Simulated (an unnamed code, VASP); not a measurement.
## V (free-standing triangular V monolayer, spacing 3.002 A): VASP beside the unnamed code

Aim: how closely do two programs agree when they are given the same cell, functional and k mesh?

Main program and level: unnamed code; plane waves, with VASP 6.6.1 beside it; single point at r2SCAN.

### Step 1. The starting structure

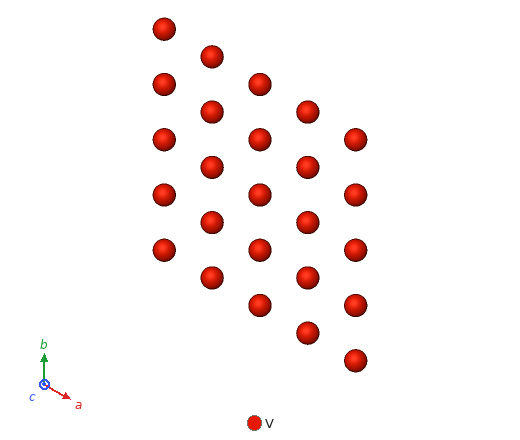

The cell as given, from above (vanadium red). 4×4×1 cells are drawn. Some periodic images of atoms are drawn too.

The cell holds 1 atom: 1 V. Cell: a = 3.002 Å, b = 3.002 Å, c = 14.000 Å, α = 90.0°, β = 90.0°, γ = 120.0°. Model lattice. Vacuum lies along c.

As a file:

```xyz
1
Lattice="3.0020 0.0000 0.0000 -1.5010 2.5998 0.0000 0.0000 0.0000 14.0000" Properties=species:S:1:pos:R:3
V     0.0000    0.0000    7.0000
```

### Step 2. VASP: single point, r2SCAN

A single point gives forces, pressure and levels at one fixed geometry, so differences don't come from the geometry; what else differs is listed under the comparison.

Lines of VASP's logs that name or quote its potential files are left out.

INCAR

```
SYSTEM = V
PREC = Normal
ENCUT = 350
EDIFF = 1E-06
NELM = 150
ISMEAR = 1
SIGMA = 0.05
LREAL = .FALSE.
ALGO = Normal
METAGGA = R2SCAN
LASPH = .TRUE.
NBANDS = 18
ISPIN = 2
MAGMOM = 2
LMAXMIX = 4
LORBIT = 11
LWAVE = .FALSE.
LCHARG = .FALSE.
KPAR = 2
AMIX = 0.2
BMIX = 1E-04
AMIX_MAG = 0.8
BMIX_MAG = 1E-04
NEDOS = 1500
```

POSCAR

```
V
1.0
    3.0020000000      0.0000000000      0.0000000000
   -1.5010000000      2.5998080000      0.0000000000
    0.0000000000      0.0000000000     14.0000000000
V
1
Direct
    0.0000000000      0.0000000000      0.5000000000
```

KPOINTS

```
Automatic mesh
0
Gamma
12 12 1
0 0 0
```

Potentials, in the order of the species: V_sv (PBE family, release 64).

Launch:

```bash
$ mpirun -np 2 vasp_std
```

Numbers of over 12 decimals in the logs are rounded to 6 here.

The program printed:

```text
[banner, memory and clock lines left out]
running    2 mpi-ranks, on    1 nodes
 distrk:  each k-point on    1 cores,    2 groups
 distr:  one band on    1 cores,    1 groups

 POSCAR found type information on POSCAR V
 POSCAR found :  1 types and       1 ions
|                                                                             |
|               ----> ADVICE to this user running VASP <----                  |
|                                                                             |
|     You enforced a specific xc type in the INCAR file but a different       |
|     [... a line on the potential file left out ...]
|     I HOPE YOU KNOW WHAT YOU ARE DOING!                                     |
|                                                                             |

 LDA part: xc-table for (None), standard interpolation
 POSCAR, INCAR and KPOINTS ok, starting setup
 FFT: planning ... GRIDC
 FFT: planning ... GRID_SOFT
 FFT: planning ... GRID
 WAVECAR not read
 entering main loop
       N       E                     dE             d eps       ncg     rms          rms(c)
DAV:   1     0.534310077510E+02    0.53431E+02   -0.69275E+03  1720   0.398E+02
DAV:   2    -0.141329184267E+02   -0.67564E+02   -0.65684E+02  1532   0.163E+02
DAV:   3    -0.151164782199E+02   -0.98356E+00   -0.95494E+00  1556   0.224E+01
DAV:   4    -0.151227019314E+02   -0.62237E-02   -0.62230E-02  1540   0.200E+00
DAV:   5    -0.151227834407E+02   -0.81509E-04   -0.81509E-04  1550   0.223E-01    0.106E+01
DAV:   6    -0.110584803770E+02    0.40643E+01   -0.46128E+00  1446   0.189E+01    0.538E+00
DAV:   7    -0.114216390374E+02   -0.36316E+00   -0.15123E-01  1418   0.206E+00    0.332E+00
DAV:   8    -0.116324606605E+02   -0.21082E+00   -0.84119E-02  1396   0.166E+00    0.149E+00
DAV:   9    -0.116524558503E+02   -0.19995E-01   -0.15583E-02  1382   0.988E-01    0.105E+00
DAV:  10    -0.116850914252E+02   -0.32636E-01   -0.97800E-03  1376   0.797E-01    0.664E-01
DAV:  11    -0.116930353758E+02   -0.79440E-02   -0.43326E-03  1442   0.596E-01    0.660E-01
DAV:  12    -0.117029242303E+02   -0.98889E-02   -0.93828E-03  1410   0.652E-01    0.494E-01
DAV:  13    -0.117086286272E+02   -0.57044E-02   -0.38731E-03  1388   0.464E-01    0.420E-01
DAV:  14    -0.117100298232E+02   -0.14012E-02   -0.48239E-03  1380   0.634E-01    0.115E-01
[...]
DAV:  30    -0.117112361775E+02   -0.11313E-05   -0.16720E-06  1324   0.107E-02    0.102E-03
DAV:  31    -0.117112714378E+02   -0.35260E-04   -0.25477E-06  1360   0.124E-02    0.738E-04
DAV:  32    -0.117112248051E+02    0.46633E-04   -0.17110E-06  1364   0.111E-02    0.459E-04
DAV:  33    -0.117110614632E+02    0.16334E-03   -0.18073E-05  1364   0.285E-02    0.122E-03
DAV:  34    -0.117110394666E+02    0.21997E-04   -0.39207E-06  1260   0.139E-02    0.972E-04
DAV:  35    -0.117110452680E+02   -0.58015E-05   -0.10523E-06  1292   0.822E-03    0.833E-04
DAV:  36    -0.117110518679E+02   -0.65999E-05   -0.92704E-07  1336   0.759E-03    0.720E-04
DAV:  37    -0.117110516177E+02    0.25023E-06   -0.63838E-07  1308   0.656E-03
   1 F= -.11711052E+02 E0= -.11710822E+02  d E =-.687893E-03  mag=     3.9960
```

OUTCAR, selected parts (step 2):

```text
ion  position               nearest neighbor table
   1  0.000  0.000  0.500-

  LATTYP: Found a hexagonal cell.
 ALAT       =     3.0020000000
 C/A-ratio  =     4.6635576282

 Subroutine GETGRP returns: Found 24 space group operations
 (whereof 24 operations were pure point group operations)

The static configuration has the point symmetry D_6h.

 Found     19 irreducible k-points:

   k-points           NKPTS =     19   k-points in BZ     NKDIM =     19   number of bands    NBANDS=     18

   dimension x,y,z NGX =    14 NGY =   14 NGZ =   64
   dimension x,y,z NGXF=    28 NGYF=   28 NGZF=  128

   ENCUT  =  350.0 eV  25.72 Ry    5.07 a.u.   4.58  4.58 21.36*2*pi/ulx,y,z

   NELECT =      13.0000    total number of electrons

 k-points in reciprocal lattice and weights: Automatic mesh
   0.00000000  0.00000000  0.00000000       0.007
   0.08333333  0.00000000  0.00000000       0.042
   0.16666667  0.00000000  0.00000000       0.042
   0.25000000  0.00000000  0.00000000       0.042
   0.33333333  0.00000000  0.00000000       0.042
   0.41666667  0.00000000  0.00000000       0.042
   0.50000000  0.00000000  0.00000000       0.021
   0.08333333  0.08333333  0.00000000       0.042
   0.16666667  0.08333333  0.00000000       0.083
[...]
0.33333333  0.25000000  0.00000000       0.083
   0.33333333  0.33333333  0.00000000       0.014

 average (electrostatic) potential at core
       1 -87.0611

 E-fermi :  -2.2699

 spin component 1
 k-point     1 :       0.0000    0.0000    0.0000
  band No.  band energies     occupation
    ...
      5      -7.8012      1.00000
      6      -3.9973      1.00000
      7      -3.2427      1.00000
      8      -3.2424      1.00000
      9      -2.5551      1.00000
     10      -1.6772     -0.00000
     11      -1.6769     -0.00000
     12       1.7053      0.00000
     13       2.7357      0.00000
     14       3.3063      0.00000
    ...

 k-point     2 :       0.0833    0.0000    0.0000
  band No.  band energies     occupation
    ...
      5      -7.6076      1.00000
      6      -3.9376      1.00000
      7      -3.3333      1.00000
      8      -3.1404      1.00000
      9      -2.7572      1.00000
     10      -1.7010     -0.00000
     11      -1.3785     -0.00000
     12       1.8506      0.00000
     13       2.9107      0.00000
     14       3.4478      0.00000
    ...

 k-point     3 :       0.1667    0.0000    0.0000
  band No.  band energies     occupation
    ...
      5      -7.0507      1.00000
      6      -3.7812      1.00000
      7      -3.5437      1.00000
      8      -3.0926      1.00000
      9      -2.8502      1.00000
     10      -1.7656     -0.00000
     11      -0.7341      0.00000
     12       2.2870      0.00000
     13       3.4240      0.00000
     14       3.8736      0.00000
    ...

 k-point     4 :       0.2500    0.0000    0.0000
  band No.  band energies     occupation
    ...
      5      -6.2334      1.00000
      6      -3.7776      1.00000
      7      -3.5038      1.00000
      8      -3.3978      1.00000
      9      -2.4237      1.00006
     10      -1.8525     -0.00000
     11       0.1333      0.00000
     12       3.0145      0.00000
     13       4.2502      0.00000
     14       4.5834      0.00000
    ...

 k-point     5 :       0.3333    0.0000    0.0000
  band No.  band energies     occupation
    ...
      4     -42.9385      1.00000
      5      -5.5014      1.00000
      6      -3.6331      1.00000
      7      -3.5615      1.00000
      8      -3.2651      1.00000
      9      -1.9537     -0.00000
     10      -1.9381     -0.00000
     11       1.2132      0.00000
     12       3.9976      0.00000
     13       5.3305      0.00000
    ...

 k-point     6 :       0.4167    0.0000    0.0000
  band No.  band energies     occupation
    ...
      4     -42.9328      1.00000
      5      -5.2733      1.00000
      6      -3.7804      1.00000
      7      -3.0965      1.00000
      8      -2.6233      1.00000
      9      -2.0001     -0.00000
     10      -1.5743     -0.00000
     11       2.4444      0.00000
     12       3.2993      0.00000
     13       5.4866      0.00000
    ...

  Total       -1.3424226     -1.3424224     -0.1004481      0.0000000     -0.0000000      0.0000000
  in kB      -19.6842944    -19.6842904     -1.4728961      0.0000000     -0.0000000      0.0000000
  external PRESSURE =     -13.6138269 kB  Pullay stress =       0.0000000 kB

  energy-cutoff  :      350.00
  volume of cell :      109.26
      direct lattice vectors                 reciprocal lattice vectors
     3.002000000  0.000000000  0.000000000     0.333111259  0.192321895  0.000000000
    -1.501000000  2.599808000  0.000000000     0.000000000  0.384643789  0.000000000
     0.000000000  0.000000000 14.000000000     0.000000000  0.000000000  0.071428571

 POSITION                                       TOTAL-FORCE (eV/Angst)
 -----------------------------------------------------------------------------------
      0.00000      0.00000      7.00000         0.000000      0.000000      0.000000
 -----------------------------------------------------------------------------------
    total drift:                               -0.000000     -0.000000      0.000000

  FREE ENERGIE OF THE ION-ELECTRON SYSTEM (eV)
  ---------------------------------------------------
  free  energy   TOTEN  =       -11.7110516177 eV

  energy  without entropy=      -11.7103637248  energy(sigma->0) =      -11.71082232

 total charge
# of ion       s       p       d       tot
------------------------------------------
    1        2.255   6.075   2.931  11.260

 magnetization (x)
# of ion       s       p       d       tot
------------------------------------------
    1        0.071   0.084   2.838   2.993

[... 6 further parts left out ...]
```

### Step 3. The unnamed code: single point, r2SCAN

The unnamed code runs on its default PAW (the set named soft_2) files.

The same cell, functional, mesh and smearing now go to the unnamed code, which takes its cutoff from its data sets.

input.yaml

```yaml
crystal:
  lattice:
    - [3.002, 0.0, 0.0]
    - [-1.501, 2.599808, 0.0]
    - [0.0, 0.0, 14.0]
  atoms:
    - { symbol: V, position: [0.0, 0.0, 0.5], spin: 2.0 }
hamiltonian:
  xc: r2scan
  pseudopotentials: { kind: paw }
magnetization:
  spin_polarized: true
kpoints:
  mp_grid: { grid: [12, 12, 1] }
scf:
  occupations: { method: methfessel_paxton, width: 0.05 }
  n_extra_bands: 7
output:
  forces: true
  eigenvalues: true
```

Launch:

```bash
$ dft run input.yaml --threads 2 --pin off --max-ram 4608MiB --backend cpu --events-out ev --progress --plain --runs-dir out
```

The program printed:

```text
scf.n_extra_bands = 7 over 7 filled bands (N_el = 13.0): the run solves 14 bands
Engine: dft, x86_64-unknown-linux-gnu
Pseudopotentials: kind: paw
Pseudopotential: V, paw, valence charge 13, recommended cutoff 500 eV (meta_gga), V.paw
Functional definition: r2SCAN
  parameter k0 = 0.174
  parameter k1 = 0.065
  parameter a1 = 4.9479
  exchange = r2scan_x(k0 = k0, k1 = k1, a1 = a1)
  correlation = r2scan_c
Crystal: 1 atoms, lattice volume = 109.265 Å³
Basis set: ecut = 500 eV, 2835 PW (Γ), exchange–correlation on 96×96×432 points (64 copies of the dense FFT grid, shifted against one another)
Bands: 14, of which v1, the nominal top of the filled ones, is band 7 counted from 1 (6 counted from 0)
Symmetry: 24 space group operations
Space group: P6/mmm (ITA 191), of the structure as read, at distance tolerance 4.8e-5 Å
Magnetic group: BNS 191.233 (UNI 1463), of the structure as read, at distance tolerance 4.8e-5 Å
k-points: 19 of 144
Non-local potential: V, projectors of the file, l = 0: 3, l = 1: 2, l = 2: 3, l = 3: 1
PAW form: soft (Blöchl's): semilocal exchange-correlation on the pseudo side does not see the compensation charge
PAW frozen core: V, regenerated for the run's functional (the file was generated under x = pbe(κ = 0.804, μ = 0.219515), c = pbe(β = 0.066725))
PAW one-centre angular grid: V, 590 points (default); XC on 160 Gauss nodes
Initial density: superposition of atomic densities (neutral atoms: chi_scale 0, normalization atom)
Starting moments: Σ|m| = 2 μB on 1 of 1 site
Initial wavefunctions: pseudopotential atomic-orbital guess
Functional: x = r2scan, c = r2scan; τ floored in thin density (d = 2e-4 eV/Å³)
SCF iter   1: F=—  HF=-2913.924043 eV  |F-HF|=—  |Δ(HF+E_count)|=         —  Δρ=1.56e-2 (↑1.17e-2 ↓1.56e-2)  dr2=6.96e-1  dr2_τ=6.93e-3  dr2_m=1.19e-1  M=2.781 μB ∫|m|=2.782 μB  β_m=0.77  ethr=3.10e-3  ⟨swp⟩=6.1  Hψ=3058  notcnv=0
Mixer restart at iter 1: flushing history
preconditioner: auto → LDOS  [metal: Δε(μ)=0.002 eV  Ē_g=5.854 eV  σ=0.050 eV  W_gap=0.02  n_scr=8 (ndim 8)  ℏωp=7.9 eV  f_vac=0.636  D(μ)=4.47/eV (n_scr^D=42)]
spin=Collinear: LDOS preconditioning applied to the charge; magnetization (m = ρ↑ − ρ↓) channel mixes plain (no charge-response kernel on spin).
SCF iter   2: F=—  HF=-2914.027852 eV  |F-HF|=—  |Δ(HF+E_count)|=   1.04e-1  Δρ=9.11e-3 (↑9.11e-3 ↓8.75e-3)  dr2=2.88e-1  dr2_τ=2.24e-3  dr2_m=5.03e-2  M=3.024 μB ∫|m|=3.024 μB  β_m=1.00  ethr=3.10e-3  ⟨swp⟩=2.0  Hψ=1012  notcnv=0  defer=93  κ⁻¹=1.0e0(r=1)
SCF iter   3: F=—  HF=-2914.663692 eV  |F-HF|=—  |Δ(HF+E_count)|=         —  Δρ=1.44e-2 (↑1.44e-2 ↓9.75e-3)  dr2=7.06e-2  dr2_τ=5.01e-3  dr2_m=1.13e-1  M=3.735 μB ∫|m|=3.735 μB  β_m=1.00  ethr=2.22e-3  ⟨swp⟩=2.5  Hψ=861  notcnv=0  defer=93  κ⁻¹=1.0e0(r=1)
SCF iter   4: F=—  HF=-2914.608757 eV  |F-HF|=—  |Δ(HF+E_count)|=   5.49e-2  Δρ=3.85e-3 (↑3.85e-3 ↓7.99e-4)  dr2=1.57e-2  dr2_τ=5.15e-4  dr2_m=2.69e-3  M=3.750 μB ∫|m|=3.750 μB  β_m=1.00  ethr=3.85e-4  ⟨swp⟩=3.3  Hψ=1256  notcnv=0  defer=91  κ⁻¹=1.0e0(r=1)
SCF iter   5: F=—  HF=-2914.603685 eV  |F-HF|=—  |Δ(HF+E_count)|=   5.07e-3  Δρ=1.64e-3 (↑9.58e-4 ↓1.64e-3)  dr2=1.41e-3  dr2_τ=8.94e-5  dr2_m=1.09e-3  M=3.807 μB ∫|m|=3.807 μB  β_m=1.00  ethr=1.20e-4  ⟨swp⟩=2.7  Hψ=876  notcnv=0  defer=92  κ⁻¹=1.1e-1(r=2)
SCF iter   6: F=—  HF=-2914.605344 eV  |F-HF|=—  |Δ(HF+E_count)|=         —  Δρ=1.02e-3 (↑1.02e-3 ↓8.82e-4)  dr2=5.53e-4  dr2_τ=4.00e-5  dr2_m=5.36e-4  M=3.845 μB ∫|m|=3.845 μB  β_m=1.00  ethr=1.09e-5  ⟨swp⟩=2.9  Hψ=920  notcnv=0  defer=92
Mixer restart at iter 6: flushing history
SCF iter   7: F=—  HF=-2914.606964 eV  |F-HF|=—  |Δ(HF+E_count)|=   1.62e-3  Δρ=9.07e-4 (↑9.07e-4 ↓6.06e-4)  dr2=8.32e-4  dr2_τ=1.99e-5  dr2_m=2.29e-4  M=3.870 μB ∫|m|=3.870 μB  β_m=1.00  ethr=4.26e-6  ⟨swp⟩=2.6  Hψ=882  notcnv=0  defer=92  κ⁻¹=1.0e0(r=1)
SCF iter   8: F=—  HF=-2914.606447 eV  |F-HF|=—  |Δ(HF+E_count)|=         —  Δρ=1.28e-3 (↑1.28e-3 ↓6.27e-4)  dr2=1.87e-3  dr2_τ=2.87e-5  dr2_m=4.53e-4  M=3.894 μB ∫|m|=3.894 μB  β_m=1.20  ethr=4.26e-6  ⟨swp⟩=1.6  Hψ=599  notcnv=0  defer=92
[...]
iteration 8: the input's own smearing fills from here on; a Gaussian of 0.05 eV has filled iterations ahead of it
[...]
SCF iter  15: F=—  HF=-2914.610467 eV  |F-HF|=—  |Δ(HF+E_count)|=   5.76e-4  S|Δr|=    0.00e0  Δρ=5.33e-4 (↑5.33e-4 ↓2.55e-4)  dr2=2.33e-4  dr2_τ=6.30e-6  dr2_m=1.15e-4  M=4.002 μB ∫|m|=4.002 μB  β_m=1.20  ethr=3.89e-6  ⟨swp⟩=2.3  Hψ=628  notcnv=0  defer=92  κ⁻¹=3.9e-5(r=7)
SCF iter  16: F=—  HF=-2914.610564 eV  |F-HF|=—  |Δ(HF+E_count)|=   9.70e-5  S|Δr|=    0.00e0  Δρ=7.60e-4 (↑7.60e-4 ↓2.82e-4)  dr2=4.76e-4  dr2_τ=1.13e-5  dr2_m=2.18e-4  M=4.001 μB ∫|m|=4.001 μB  β_m=1.20  ethr=1.80e-6  ⟨swp⟩=2.4  Hψ=672  notcnv=0  defer=92  κ⁻¹=2.6e-5(r=8)
SCF iter  17: F=—  HF=-2914.610556 eV  |F-HF|=—  |Δ(HF+E_count)|=   8.00e-6  S|Δr|=    0.00e0  Δρ=7.51e-4 (↑7.51e-4 ↓2.90e-4)  dr2=4.50e-4  dr2_τ=1.12e-5  dr2_m=2.19e-4  M=4.001 μB ∫|m|=4.002 μB  β_m=1.20  ethr=1.80e-6  ⟨swp⟩=1.3  Hψ=457  notcnv=0  defer=92  κ⁻¹=1.9e-5(r=8)
SCF iter  18: F=—  HF=-2914.610668 eV  |F-HF|=—  |Δ(HF+E_count)|=   1.12e-4  S|Δr|=    0.00e0  Δρ=1.93e-4 (↑1.93e-4 ↓7.65e-5)  dr2=3.05e-5  dr2_τ=7.61e-7  dr2_m=1.44e-5  M=3.997 μB ∫|m|=3.998 μB  β_m=1.20  ethr=1.80e-6  ⟨swp⟩=2.3  Hψ=609  notcnv=0  defer=92  κ⁻¹=1.7e-5(r=8)
SCF iter  19: F=—  HF=-2914.610670 eV  |F-HF|=—  |Δ(HF+E_count)|=   1.51e-6  S|Δr|=    0.00e0  Δρ=2.06e-4 (↑2.06e-4 ↓8.38e-5)  dr2=3.27e-5  dr2_τ=8.35e-7  dr2_m=1.70e-5  M=3.997 μB ∫|m|=3.998 μB  β_m=1.20  ethr=2.35e-7  ⟨swp⟩=1.3  Hψ=478  notcnv=0  defer=92  κ⁻¹=5.4e-5(r=8)
SCF iter  20: F=—  HF=-2914.610671 eV  |F-HF|=—  |Δ(HF+E_count)|=   1.32e-6  S|Δr|=    0.00e0  Δρ=1.73e-4 (↑1.73e-4 ↓7.37e-5)  dr2=2.14e-5  dr2_τ=6.07e-7  dr2_m=1.24e-5  M=3.996 μB ∫|m|=3.996 μB  β_m=1.20  ethr=2.35e-7  ⟨swp⟩=2.1  Hψ=656  notcnv=0  defer=92  κ⁻¹=8.7e-6(r=8)
SCF iter  21: F=—  HF=-2914.610680 eV  |F-HF|=—  |Δ(HF+E_count)|=   8.72e-6  S|Δr|=    0.00e0  Δρ=1.11e-5 (↑1.11e-5 ↓4.74e-6)  dr2=1.28e-7  dr2_τ=2.62e-9  dr2_m=4.18e-8  M=3.996 μB ∫|m|=3.997 μB  β_m=1.20  ethr=1.64e-7  ⟨swp⟩=2.3  Hψ=613  notcnv=0  defer=92  κ⁻¹=1.8e-6(r=8)
iter 22 met the thresholds in force, and the SCF goes on: an eigenvalue changes by 12.04 meV, over its tolerance of 10.00 meV (output.eigenvalues, Limitations)
SCF iter  22: F=-2914.610680 eV  HF=-2914.610680 eV  |F-HF|=3.06e-8  |Δ(HF+E_count)|=   2.53e-7  S|Δr|=    0.00e0  Δρ=5.34e-6 (↑5.34e-6 ↓2.27e-6)  dr2=2.54e-8  dr2_τ=6.72e-10  dr2_m=1.06e-8  M=3.996 μB ∫|m|=3.997 μB  β_m=1.20  ethr=7.69e-10  ⟨swp⟩=9.7  Hψ=2831  notcnv=0  κ⁻¹=6.3e-7(r=8)
SCF iter  23: F=-2914.610680 eV  HF=-2914.610680 eV  |F-HF|=9.11e-9  |Δ(HF+E_count)|=   2.72e-8  S|Δr|=    0.00e0  Δρ=5.33e-6 (↑5.33e-6 ↓2.25e-6)  dr2=2.11e-8  dr2_τ=5.59e-10  dr2_m=1.15e-8  M=3.996 μB ∫|m|=3.997 μB  ethr=1.96e-10  ⟨swp⟩=4.4  Hψ=2092  notcnv=0
SCF 1 converged in 23 iterations: F = -2914.610680 eV  dr2 = 2.11e-8
  greatest PAW one-centre occupation: 1.002 electrons in one spin orbital (limit 2), on the V atom at site 0 (counted from 0), in its partial waves of l = 1
this state was not tested for a lower state beside it, because cold or Methfessel-Paxton smearing, or corrected tetrahedra, fill the levels in a way that the test cannot read (fill_not_monotonic; see scf.lower_state_search)
SCF converged after 23 iterations
an eigenvalue changed by more than its tolerance at an iteration that met the thresholds in force, so the SCF went on 1 time: the last check found none over its tolerance
Magnetization: 3.9963 μB (8.4982 up, 4.5018 down)
Absolute magnetization: 3.9966 μB (∫|ρ↑−ρ↓|, with the PAW one-centre terms)
Spin contamination: 0.0023 ħ² per cell (⟨S²⟩ above its minimum at these occupations)
Per-site moments (μB) at R_I (Å): [(3.164839, 1.238325)]
Free energy (F): -2914.610680 eV
Harris-Foulkes:  -2914.610680 eV  (|F-HF|=9.11e-9)
Internal energy: -2914.609973 eV  (E = F + TS)
E sigma→0 (E₀):  -2914.610503 eV
Entropy (-TS):   -0.000707 eV (-0.707 meV/atom)
Fermi energy:    -1.433490 eV
--- Per-component energies (eV) ---
  E_band       = -391.730009
  E_kinetic    = 330.212476
  E_local      = -4765.851695  (includes V_loc(G=0)·N_el)
  E_nonlocal   = -38.195557
  E_hartree    = 2229.675668
  E_xc         = -122.360486
  E_vxc        = -179.200077  (∫ρ·V_xc dr)
  E_paw        = -1125.709346  (= ΣΔE_a)
  E_vpaw       = -211.016394  (= ΣTr[D̂ρ^β])
  E_aug_tail   = 0.000193  (compensation charges beyond the density's cutoff)
  E_vtau       = 12.976878  (kinetic-family band-sum trace: ∫τ·v_τ [+ j·A + Jᵃ·Aᵃ] dr)
  E_ewald      = 577.884555
  E_core_change = -0.265781  (= ΣΔE_core)
  E_smearing   = -0.000707  (= −TS)
  E_closure    = -0.000000  (closes the sum)
  Σ components = -2914.610680   (vs F -2914.610680, Δ=0.00e0)
--- Forces (eV/Å), atoms counted from 1 ---
  atom   1  V      0.00000000    -0.00000000     0.00000000
  max |Σ_I F_I| component: 1.05e-30 eV/Å
--- Band table (eV; the first three rows and the last of 38) ---
  k-point 0 ↑: bands = [... 3 lower, -42.0601, -6.9416, -3.1640, -2.4038, -2.4038, -1.7072, -0.8419, -0.8419, ... 3 higher]
  k-point 1 ↑: bands = [... 3 lower, -42.0639, -6.7483, -3.1044, -2.4938, -2.3018, -1.9119, -0.8656, -0.5401, ... 3 higher]
  k-point 2 ↑: bands = [... 3 lower, -42.0743, -6.1920, -2.9480, -2.7034, -2.2489, -2.0122, -0.9300, 0.1072, ... 3 higher]
  k-point 18 ↓: bands = [... 3 lower, -38.3622, -0.0229, -0.0229, 0.8765, 0.8765, 2.3990, 6.1845, 6.1845, ... 3 higher]
```

Wall time 8.8 s (2 threads of AMD EPYC 7R43, shared host); peak memory 0.7 GiB; 17 s of CPU time.

### Step 4. Differences

Known differences besides the PAW data sets themselves: VASP keeps PBE cores, the unnamed code makes them for the functional; the cutoff is 500 eV in the unnamed code and 350 eV in VASP (PREC = Normal); site moments are counted in spheres of each program's own size. Total energies have different zeros and are not compared.

The two programs side by side:

```csv
quantity,unnamed code,VASP,difference
total moment (μB),4.00,4.00,0.00
moment on V1 (μB),3.17,2.99,+0.17
```

### Step 5. Results

| Quantity | Value |
| --- | --- |
| difference in moment on V1 (single point, r2SCAN) | 0.17 μB |

The difference in moment on V1 is 0.17 μB (single point, r2SCAN). How closely two codes agree says nothing of how well the functional describes the real material.

[Lines on the potential files, build, host, timing and source positions are cut from VASP's logs without a mark.]

[Logs are printed without paths, hosts, clocks, repeated set-up lines and the standing remarks that a program may print on its own settings, such as how far it seeks lower states.]

[Hosts, paths, dates, database ids (printed as entryN), source tags and the programs' standing remarks are cut or masked in the printed files.]
